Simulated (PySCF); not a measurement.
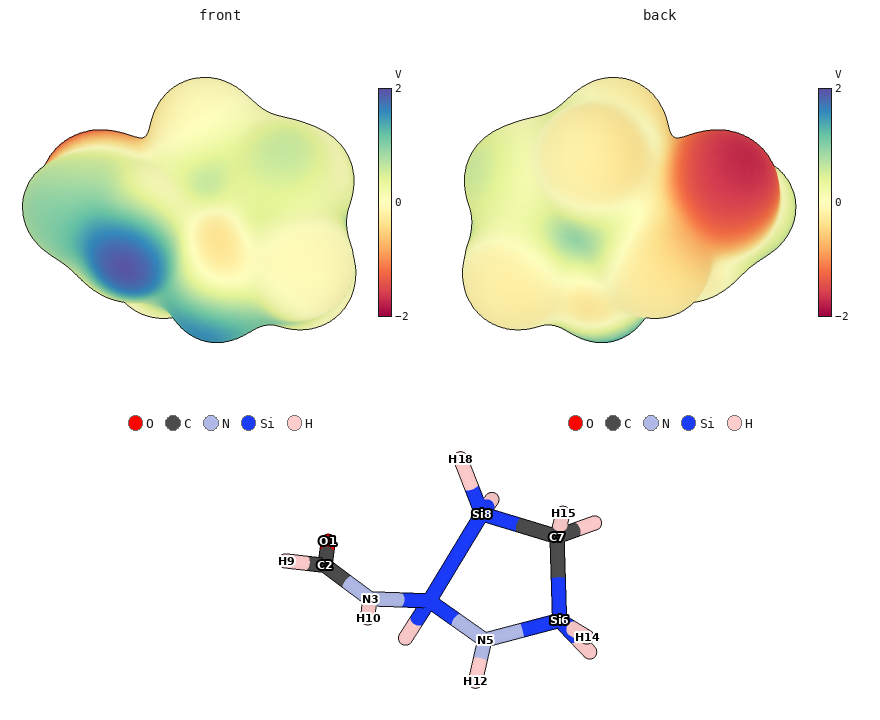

The picture shows: C2H10N2OSi3. The molecular electrostatic potential painted on the density surface at 0.001 e/bohr³, seen from the front and from behind; red is negative and blue positive. The bare structure is drawn below in the same view.

Geometry: GFN2-xTB.

Computed with PySCF, PBE0/pcSseg-1, SCF density, gas phase, non-relativistic.

```yaml
atoms:
  - { symbol: O, position_ang: [2.9718, -0.1597, 1.3178] }
  - { symbol: C, position_ang: [3.1210, -0.2809, 0.1200] }
  - { symbol: N, position_ang: [2.0946, -0.6024, -0.6592] }
  - { symbol: Si, position_ang: [0.6125, -0.7941, 0.2925] }
  - { symbol: N, position_ang: [-0.6079, -1.0439, -0.9211] }
  - { symbol: Si, position_ang: [-2.1870, -0.3365, -0.8114] }
  - { symbol: C, position_ang: [-1.8848, 1.2511, 0.1894] }
  - { symbol: Si, position_ang: [-0.2829, 1.1009, 1.2389] }
  - { symbol: H, position_ang: [4.0957, -0.1330, -0.3749] }
  - { symbol: H, position_ang: [2.2081, -0.6756, -1.6560] }
  - { symbol: H, position_ang: [0.8398, -2.0461, 1.0247] }
  - { symbol: H, position_ang: [-0.4961, -1.7982, -1.5776] }
  - { symbol: H, position_ang: [-3.1180, -1.2380, -0.1174] }
  - { symbol: H, position_ang: [-2.6485, -0.0954, -2.1836] }
  - { symbol: H, position_ang: [-1.7925, 2.0916, -0.4971] }
  - { symbol: H, position_ang: [-2.7484, 1.4747, 0.8114] }
  - { symbol: H, position_ang: [-0.6613, 0.9319, 2.6500] }
  - { symbol: H, position_ang: [0.4750, 2.3599, 1.1419] }
```

**Where is the surface potential most negative and most positive?**

The most negative region (about −1.7 V, or −39 kcal/mol for a unit charge) lies over O1, the most positive (about +1.9 V, or +44 kcal/mol for a unit charge) over H10. O1 is a likely acceptor of a hydrogen bond.

Cost: the PBE0/pcSseg-1 NMR shielding run behind this (18 atoms in its input) took 89 s on one thread of Arm Neoverse N1, with a peak memory of 0.9 GiB. The host was shared, so the time is rough.
